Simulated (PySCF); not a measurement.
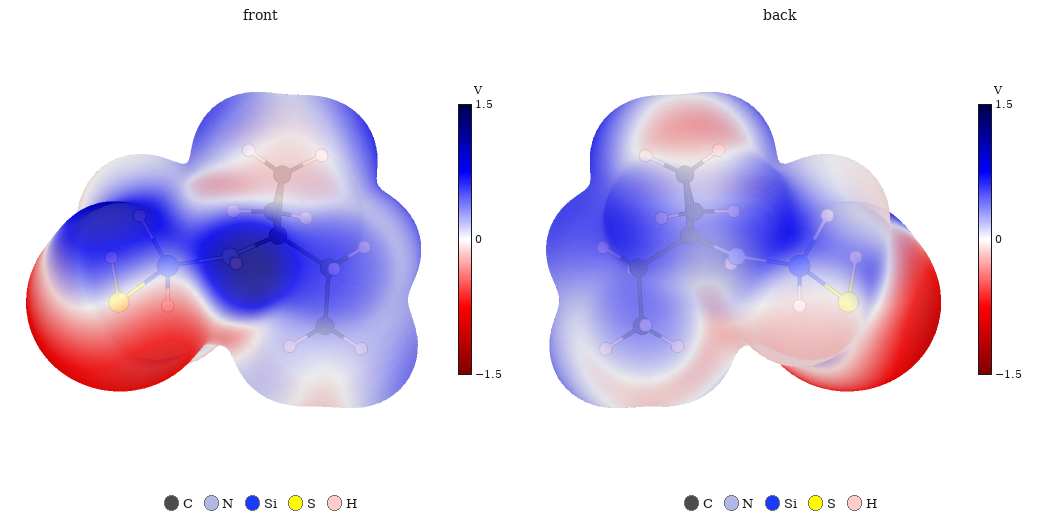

The picture shows: C5H13NSSi (SMILES CCC1(N[SiH2]S)CC1). The electrostatic potential painted on the density surface at 0.001 e/bohr³, seen from the front and from behind; the colour scale runs from red (negative) to blue (positive).

Geometry: GFN2-xTB.

All numbers below come from PySCF 2.14.0, PBE0/pcSseg-1, SCF density, gas phase, non-relativistic.

Input file:

```
{"job": {"kind": "nmr", "xc": "PBE0", "basis": "pcSseg-1"}, "charge": 0, "multiplicity": 1}
C     -1.940309    -1.391463    -0.002425
C     -1.517996    -0.236090    -0.905376
C     -0.306521     0.486455    -0.344687
N      0.859822    -0.336502    -0.302928
Si     1.976252    -0.479439     0.976271
S      3.392639    -1.968854     0.334625
C     -0.514553     1.485415     0.747428
C     -0.130271     1.955478    -0.627568
H     -1.120525    -2.094939     0.120047
H     -2.219500    -1.018501     0.980257
H     -2.790259    -1.918151    -0.429284
H     -2.341736     0.471868    -1.009113
H     -1.278900    -0.618514    -1.902259
H      1.020463    -0.821034    -1.174638
H      1.396529    -1.029724     2.194762
H      2.757868     0.730865     1.245438
H      4.045984    -1.203458    -0.525224
H      0.220398     1.554262     1.532130
H     -1.525082     1.663572     1.083160
H      0.876499     2.318557    -0.766713
H     -0.869724     2.467139    -1.224375
```

Launched as:

```sh
OMP_NUM_THREADS=1 python probes_run.py task.json out
```

Question: Which sites attract a positive test charge, and which a negative one?

Answer: A positive charge is drawn to the negative regions and a negative charge to the positive ones. The most negative region (about −1.0 V) lies over S6, the most positive (about +1.2 V) over H14.

Question: How polar is the molecule by this calculation?

Answer: Its dipole moment is 2.42 D.

The PBE0/pcSseg-1 NMR shielding run behind this (21 atoms in its input) took 92 s of wall time on one thread of Arm Neoverse N1, with a peak memory of 1 GiB. The host was shared, so the time is rough.
